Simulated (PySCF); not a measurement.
# triplet I2: levels of theory compared

Wanted: a comparison of 6 runs (UHF/STO-3G, UHF/3-21G, U-wB97M-V/def2-TZVPP, U-wB97X/def2-TZVPP, UB2PLYP/def2-TZVPP, USCS-MP2/def2-TZVPP) of triplet I2. The job is set up through a Python script.

Program for the calculation: PySCF 2.14.0.

2 further runs of the same task are left out: 2 set aside as unsound or not needed.

**1. The structure to begin with**

I2: 2 atoms, total charge 0, spin state triplet. As SMILES of the parent species, `II`. The coordinates come from a PBE0-D4/def2-TZVP relaxation. That shape belongs to the parent species and isn't relaxed for this state.

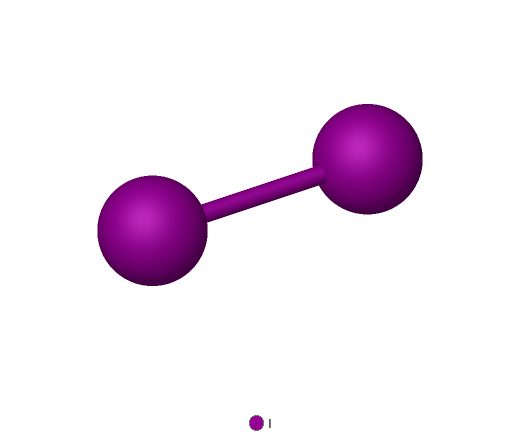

The structure, seen from a chosen angle (iodine purple).

**2. A single-point energy at UHF/STO-3G (run 1)**

File input.py:

```python
from pyscf import gto

mol = gto.Mole()
mol.atom = '''
I        0.000000       0.000000       0.004660
I        0.000000       0.000000       2.660350
'''
mol.spin = 2
mol.verbose = 3
mol.basis = 'sto-3g'
mol.max_memory = 1860
mol.build()

mf = mol.UHF()
mf.conv_tol = 1e-10
mf.kernel()
if not mf.converged:
    mf = mf.newton().run(mf.mo_coeff, mf.mo_occ)

e_final = mf.e_tot
print('E = %.10f Eh' % e_final)
```

On the command line:

```console
$ OMP_NUM_THREADS=1 python input.py
```

Standard output:

```text
converged SCF energy = -13701.2912395962  <S^2> = 2  2S+1 = 3
E = -13701.2912395962 Eh
```

Run time: 1.2 s. Hardware: 1 thread of Arm Neoverse V1, shared host; peak memory 0.12 GiB.

**3. A single-point energy at UHF/3-21G (run 2)**

File input.py:

```python
from pyscf import gto

mol = gto.M(
    atom='''
I      0.000000     0.000000     0.004660
I      0.000000     0.000000     2.660350
''',
    max_memory=1860,
    charge=0,
    basis='3-21g',
    spin=2,
    verbose=3,
)

calc0 = mol.UHF()
calc0.conv_tol = 1e-10
calc0.kernel()
if not calc0.converged:
    calc0 = calc0.newton().run(calc0.mo_coeff, calc0.mo_occ)

etot = calc0.e_tot
print('E(%s) = %.9f' % ('HF', etot))
```

On the command line:

```console
$ OMP_NUM_THREADS=1 python input.py
```

Standard output:

```text
WARN: HOMO -0.158441376932897 >= LUMO -0.332755823057898

converged SCF energy = -13774.5321579693  <S^2> = 2.0083141  2S+1 = 3.0055376
E(HF) = -13774.532157969
```

Run time: 1.4 s. Hardware: 1 thread of Arm Neoverse V1, shared host; peak memory 0.13 GiB.

**4. A single-point energy at U-wB97M-V/def2-TZVPP (core potential) (run 3)**

File job.py:

```python
from pyscf import gto, dft

molecule = gto.M(
    atom='''
I      0.000000     0.000000     0.008806
I      0.000000     0.000000     5.027333
''',
    ecp='def2-svp',
    basis='def2-tzvpp',
    max_memory=1860,
    charge=0,
    unit='bohr',
    spin=2,
    verbose=4,
)

mf = dft.UKS(molecule, xc='wb97m-v')
mf.grids.level = 5
mf.nlcgrids.level = 1
mf.conv_tol = 1e-10
mf.kernel()
if not mf.converged:
    mf = mf.newton().run(mf.mo_coeff, mf.mo_occ)

e_final = mf.e_tot
print('E(%s) = %.9f' % ('WB97M-V', e_final))
```

On the command line:

```console
$ OMP_NUM_THREADS=1 python job.py
```

Standard output:

```text
PySCF version 2.14.0

[INPUT] num. atoms = 2
[INPUT] num. electrons = 50
[INPUT] charge = 0
[INPUT] spin (= nelec alpha-beta = 2S) = 2
[INPUT] symmetry False subgroup None
[INPUT] Mole.unit = bohr
[INPUT] Symbol           X                Y                Z      unit          X                Y                Z       unit  Magmom
[INPUT]  1 I      0.000000000000   0.000000000000   0.004659934519 AA    0.000000000000   0.000000000000   0.008806000000 Bohr   0.0
[INPUT]  2 I      0.000000000000   0.000000000000   2.660350055306 AA    0.000000000000   0.000000000000   5.027333000000 Bohr   0.0

nuclear repulsion = 124.538534912734
number of shells = 32
number of NR pGTOs = 190
number of NR cGTOs = 100
basis = def2-tzvpp
ecp = def2-svp

[... 43 lines left out ...]
WARN: beta  nocc = 24  HOMO -1.35936195240655 >= LUMO -1.35936195240654
[... 1 line left out ...]
WARN: HOMO -1.26497636988365 >= LUMO -1.35936195240654
[... 46 lines left out ...]
converged SCF energy = -595.324122105448  <S^2> = 2.0093344  2S+1 = 3.0062165
E(WB97M-V) = -595.324122105
```

It took 63 s on 1 thread of Arm Neoverse V1, shared host; peak memory 0.55 GiB.

Runs 4 to 5 aren't shown in full; the table further down has their settings and results.

**5. A single-point energy at USCS-MP2/def2-TZVPP (core potential) (run 6)**

File input.py:

```python
from pyscf import gto, scf, mp

mol = gto.Mole()
mol.atom = '''
I      0.000000     0.000000     0.008806
I      0.000000     0.000000     5.027333
'''
mol.spin = 2
mol.ecp = {'I': 'def2-svp'}
mol.unit = 'bohr'
mol.verbose = 3
mol.charge = 0
mol.max_memory = 1860
mol.basis = 'def2-tzvpp'
mol.build()

mf = scf.UHF(mol)
mf.conv_tol = 1e-10
mf.kernel()
if not mf.converged:
    mf = mf.newton().run(mf.mo_coeff, mf.mo_occ)

pt = mp.MP2(mf, frozen=8).run()
etot = mf.e_tot + 1.2 * pt.e_corr_os + pt.e_corr_ss / 3
print(f'total energy: {etot:.8f} hartree')
```

On the command line:

```console
$ OMP_NUM_THREADS=1 python input.py
```

Standard output:

```text
WARN: HOMO -1.2092399522333 >= LUMO -1.32724563114385

converged SCF energy = -593.269318733281  <S^2> = 2.0345637  2S+1 = 3.0229546
E(UMP2) = -594.252317296775  E_corr = -0.982998563494176
E(SCS-UMP2) = -594.128455878517  E_corr = -0.859137145235775
total energy: -594.12845588 hartree
```

Wall time 5.7 s (1 thread of Arm Neoverse V1, shared host); peak memory 0.29 GiB.

**6. Overview of the runs**

| run | level | core potential | integration grid | energy (Eh) | dipole moment (D) of the reference | HOMO energy (eV) | LUMO energy (eV) | wall time |
| --- | --- | --- | --- | --- | --- | --- | --- | --- |
| 1 | UHF/STO-3G | – | – | -13701.291240 | 0.00 | -4.32 | 0.46 | 1.2 s |
| 2 | UHF/3-21G | – | – | -13774.532158 | 0.00 | -7.88 | -2.58 | 1.4 s |
| 3 | U-wB97M-V/def2-TZVPP (core potential) | def2-svp | 5 | -595.324122 | 0.00 | -7.45 | -3.60 | 63 s |
| 4 | U-wB97X/def2-TZVPP (core potential) | def2-svp | 5 | -595.453194 | 0.00 | -7.57 | -3.56 | 32 s |
| 5 | UB2PLYP/def2-TZVPP (core potential) | def2-svp | 5 | -595.029653 | 0.00 | -6.38 | -4.30 | 20 s |
| 6 | USCS-MP2/def2-TZVPP (core potential) | def2-svp | – | -594.128456 | 0.00 | -7.95 | -2.31 | 5.7 s |

**7. Outcome**

| quantity | value |
| --- | --- |
| run 6: total energy | -594.12846 Eh |
| run 6: dipole moment (Hartree–Fock density) | 0.00 D |
| run 6: HOMO energy (Hartree–Fock orbitals) (highest over α and β) | -7.95 eV |
| run 6: LUMO energy (Hartree–Fock orbitals) (lowest over α and β) | -2.31 eV |
| run 6: correlation energy (8 core orbitals frozen) | -859.1 mEh |
| run 6: ⟨S²⟩ of the reference determinant | 2.035 |

**Reading.** Totals of different functionals can't be ranked against each other. Some runs of one species differ in core potentials or relativity; totals across that change don't compare. In run 1 the basis is minimal, so the values are rough. In runs 1, 2 relativity is left out where basis or elements ask for it. All runs together took 2 min, the longest 63 s.
